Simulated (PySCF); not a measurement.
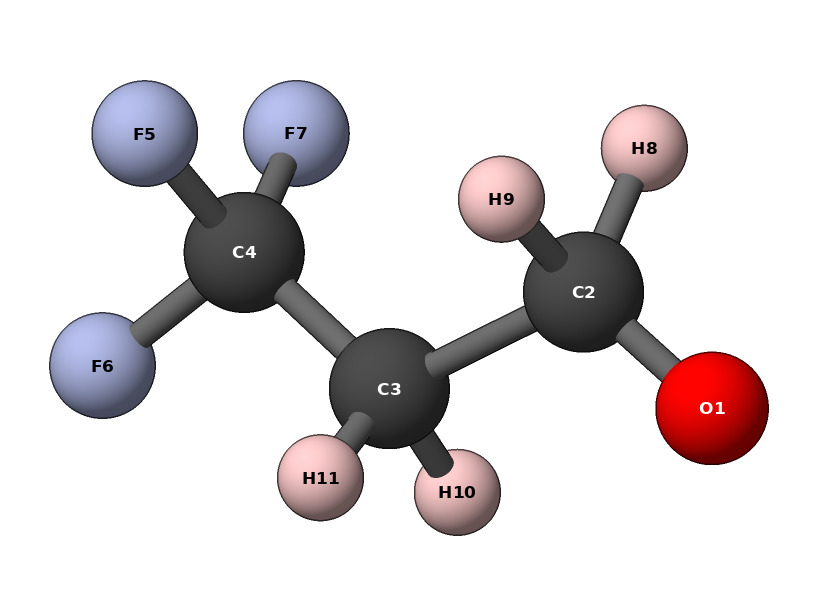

The questions are on isotropic NMR shieldings of the F atoms. The species has charge −1 and is a spin singlet. Geometry: a frame of a GFN2-xTB molecular-dynamics simulation, not a minimum. Method: GIAO PBE0/pcSseg-1 NMR shielding, non-relativistic, gas phase (PySCF 2.14.0).

List the isotropic NMR shieldings of the F atoms.

```tsv
atom	σ (ppm)
F5	256.2
F6	218.1
F7	245.4
```

Timing: the PBE0/pcSseg-1 NMR shielding run behind this (11 atoms in its input) took 28 s of wall time on one thread (processor not recorded).
